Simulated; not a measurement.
# Ru: the cost of one run

Method: DFT PBEsol, scalar-relativistic, plane waves, PAW.

## (1) Starting point

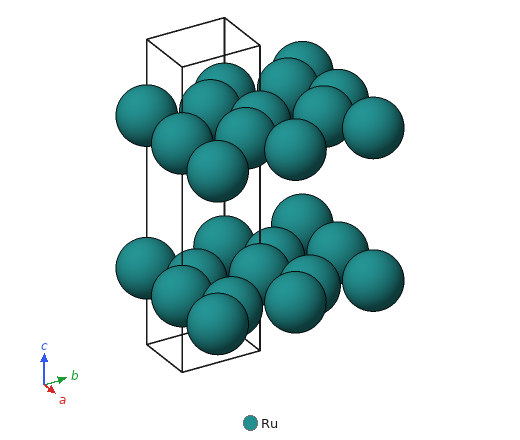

The starting structure, seen slightly off an axis (ruthenium teal). 2×2×1 cells are drawn. Atoms on the faces are drawn again on the opposite ones.

Structure file:

```cif
data_structure
_symmetry_space_group_name_H-M 'P 1'
_symmetry_Int_Tables_number 1
_cell_length_a 2.9151
_cell_length_b 2.9151
_cell_length_c 7.9396
_cell_angle_alpha 90.000
_cell_angle_beta 90.000
_cell_angle_gamma 120.000
_cell_volume 58.43
loop_
_atom_site_label
_atom_site_type_symbol
_atom_site_fract_x
_atom_site_fract_y
_atom_site_fract_z
_atom_site_occupancy
Ru1 Ru 0.00000 0.00000 0.25000 1
Ru2 Ru 0.00000 0.00000 0.75000 1
Ru3 Ru 0.33333 0.66667 0.75000 1
Ru4 Ru 0.66667 0.33333 0.25000 1
```

This is candidate A: graphite type (P6_3/mmc, No. 194).

(A quick probe on a coarse mesh, which set the mesh and smearing, is not shown.)

## (3) Coarse relaxation (candidate A)

The input, input.yaml:

```yaml
crystal:
  lattice:
    - [2.9151342121, 0.0, 0.0]
    - [-1.4575671061, 2.5245802831, 0.0]
    - [0.0, 0.0, 7.9395931794]
  atoms:
    - { symbol: Ru, position: [0.0, 0.0, 0.25] }
    - { symbol: Ru, position: [0.0, 0.0, 0.75] }
    - { symbol: Ru, position: [0.3333333333, 0.6666666667, 0.75] }
    - { symbol: Ru, position: [0.6666666667, 0.3333333333, 0.25] }
basis:
  ecutwfc: 420
kpoints:
  mp_grid: { grid: [6, 6, 2] }
hamiltonian:
  xc: pbesol
scf:
  occupations: { method: gaussian, width: 0.1 }
  lower_state_search: "off"
output:
  forces: true
  stress: true
  eigenvalues: true
relax:
  adjacent_minimum: "off"
  f_tol: 0.04
  max_steps: 70
  cell: { stress_tol: 0.4 }
```

**Question.** How long does this run take on 1 thread of an x86-64 CPU, shared host, and how much memory does it need?

About 48 s, with a peak of 0.4 GiB.
